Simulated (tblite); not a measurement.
# Run report: Ge$_{34}$H$_{16}$, frequency calculation

The run: frequency calculation of Ge$_{34}$H$_{16}$. Method and program: GFN1-xTB harmonic vibrations, gas phase (tblite 0.8.0).

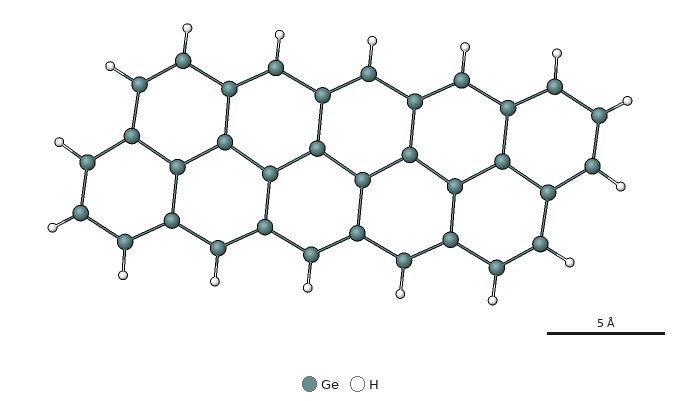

**Figure 1.** The structure (ball-and-stick view, seen on its broad side). Sticks mark near contacts.

**Input**
```
{"job": {"kind": "ir", "xc": "GFN1-xTB", "basis": "xTB"}, "charge": 0, "multiplicity": 1}
Ge    -5.015958     2.915085    -0.333744
Ge    -7.011102     3.949070     0.382395
Ge    -8.888366     2.839741    -0.378471
Ge    -8.984602     0.590565     0.315876
Ge    -6.979506    -0.582600    -0.175997
Ge    -4.980713     0.599149     0.208483
Ge     8.984776    -0.589374    -0.316101
Ge     6.979560     0.583704     0.176505
Ge     4.980869    -0.597843    -0.208168
Ge     5.016177    -2.914370     0.332144
Ge     7.010791    -3.947402    -0.386628
Ge     8.888506    -2.839846     0.375211
Ge     2.988138     2.913961    -0.311380
Ge     0.988617     3.928024     0.364625
Ge    -0.996470     2.911623    -0.329650
Ge    -0.997850     0.596998     0.206004
Ge     0.998119    -0.595734    -0.203931
Ge     2.988576     0.596800     0.210889
Ge   -10.873207    -0.639303    -0.320650
Ge   -10.929173    -2.853436     0.410267
Ge    -9.013553    -3.922409    -0.353788
Ge    -7.000576    -2.904965     0.322873
Ge     7.000848     2.906031    -0.321922
Ge     4.999521     3.923348     0.322198
Ge    -3.015199     3.915467     0.310924
Ge    -2.988230    -0.595890    -0.209536
Ge    -2.988249    -2.913140     0.312705
Ge    -0.988194    -3.926629    -0.363328
Ge     0.997112    -2.910594     0.330612
Ge     3.015182    -3.914565    -0.311930
Ge    -4.999536    -3.922125    -0.321654
Ge    10.929572     2.854485    -0.406596
Ge     9.013391     3.923038     0.356256
Ge    10.873225     0.639841     0.322833
H     -6.984040     5.378549    -0.109982
H    -10.158488     3.524523     0.073792
H      6.983903    -5.377876     0.102994
H     10.158322    -3.523526    -0.078890
H      0.989913     5.373503    -0.077891
H    -12.100969     0.129054     0.111749
H    -12.153443    -3.538104    -0.155519
H     -8.955489    -5.374012     0.064596
H      4.990954     5.375086    -0.096544
H     -3.004775     5.366898    -0.108768
H     -0.989679    -5.372448     0.078044
H      3.005029    -5.366259     0.106898
H     -4.990679    -5.373836     0.096343
H     12.153385     3.538860     0.160996
H      8.955849     5.374678    -0.061467
H     12.100996    -0.128335    -0.109548
```

The first line tells a small driver script what to run in tblite; the rest is the geometry in Å.

Run as:
```bash
OMP_NUM_THREADS=8 python <driver script> task.json out
```

**The program's output**
```
mode    cm-1     km/mol
  1       3.2      2.98
  2       6.2      0.04
  3       9.3      0.01
  4      13.5      0.00
  5      17.4      4.59
  6      19.8      2.44
  7      21.2      4.44
  8      24.6      0.82
  9      25.5      0.02
 10      27.5      0.02
 11      31.0      0.01
 12      32.7      7.15
 13      33.5      0.02
 14      36.1      0.09
 15      38.5      0.51
 16      40.8      1.10
 17      44.0      0.02
 18      44.6      0.87
 19      46.3      0.15
 20      46.5      0.02
 21      48.5      1.46
 22      48.6      0.02
 23      51.8     37.88
 24      52.4      0.04
 25      53.4      1.70
 26      53.9      1.73
 27      56.2      0.04
 28      57.1      9.24
 29      58.3      0.01
 30      58.5      0.28
 31      58.6      6.32
 32      60.7     33.54
 33      62.5      0.00
 34      63.6      4.09
 35      64.5      0.00
 36      66.0      0.09
 37      68.5      0.17
 38      72.9      0.00
 39      73.5     15.65
 40      75.6     14.95
 41      76.6      0.00
 42      77.6      0.00
 43      79.7      3.52
 44      80.7      0.03
 45      82.0      2.11
 46      83.3     22.88
 47      84.7      0.00
 48      85.8      0.01
 49      87.3      3.76
 50      87.4      0.20
 51      88.0     33.33
 52      95.1      3.07
 53      95.1      0.20
 54     148.1      0.04
 55     153.5      1.10
 56     167.8      0.00
 57     185.4      8.68
 58     196.6    139.18
 59     199.1      0.00
 60     205.5      0.03
 61     212.1      0.60
 62     217.9      7.73
 63     220.8      0.00
 64     231.7      0.06
 65     232.3      3.59
 66     241.6      0.00
 67     250.4      4.08
 68     255.2      0.06
 69     262.4      1.20
 70     266.4    127.07
 71     266.5    235.82
 72     270.4    186.76
 73     272.0      0.07
 74     274.7      0.04
 75     281.9     21.23
 76     283.5      0.04
 77     287.9     37.73
 78     290.1      2.97
 79     291.5      0.10
 80     293.5     21.98
 81     298.3      0.01
 82     299.3      0.04
 83     301.0      0.61
 84     302.1      0.04
 85     304.7    180.51
 86     306.7      0.02
 87     312.4      0.00
 88     313.1     32.81
 89     319.5     31.45
 90     320.4      0.01
 91     322.4      0.03
 92     322.9    393.39
 93     325.0     28.23
 94     326.7      0.85
 95     327.0    371.47
 96     329.2      0.69
 97     330.4    213.70
 98     331.7      0.26
 99     333.7    551.59
100     335.5     30.86
101     336.0    422.90
102     337.1     24.48
103     349.1      0.30
104     349.8    571.30
105     359.6      7.86
106     361.9      0.02
107     363.3      0.40
108     364.6     37.21
109     402.8     39.49
110     403.3     21.60
111     412.3    115.59
112     413.3      0.01
113     531.4    159.13
114     531.7      0.60
115     539.0      0.36
116     539.9     21.14
117     548.7      0.52
118     549.4     73.76
119     557.4    132.33
120     558.1      0.17
121     562.0    373.72
122     563.9      1.23
123     566.0     17.13
124     568.5      1.59
125     571.7     12.22
126     572.5      3.46
127     599.0     72.49
128     599.1    266.83
129    1936.5    360.18
130    1937.1    327.35
131    1939.2     88.62
132    1939.6     84.03
133    1940.3      1.36
134    1940.6    309.02
135    1944.9    115.37
136    1945.6    288.41
137    1946.0    321.38
138    1946.5   1039.50
139    1947.8   2890.78
140    1948.5    668.59
141    1951.0   3678.49
142    1951.5    648.97
143    1961.3     24.33
144    1962.3      3.19
```

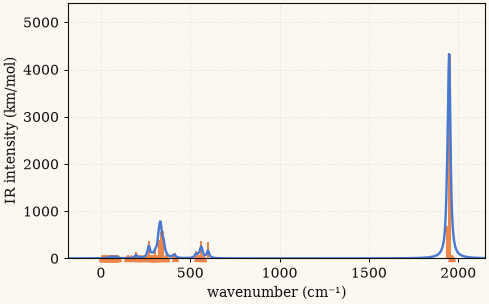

**Figure 2.** Harmonic infrared spectrum, unscaled: sticks (degenerate modes added up, dark ones marked on the axis) with a Lorentzian envelope of 16 cm⁻¹ full width, scaled to the tallest stick. 144 modes from 3 to 1962 cm⁻¹, none imaginary. The strongest line is at 1951 cm⁻¹ (4327 km/mol).

**Summary**

| quantity | value |
| --- | --- |
| outcome | converged |
| total energy | −1789.6165 eV |
| zero-point energy | 86.1200 kcal/mol |
| hardware | 8 CPU threads, shared host |
| wall time | 5.3 min (CPU time 6.4 min) |
| peak memory | 0.16 GiB |

Hardware: 8 threads of Intel Xeon Platinum 8259CL. The machine was shared with other jobs.
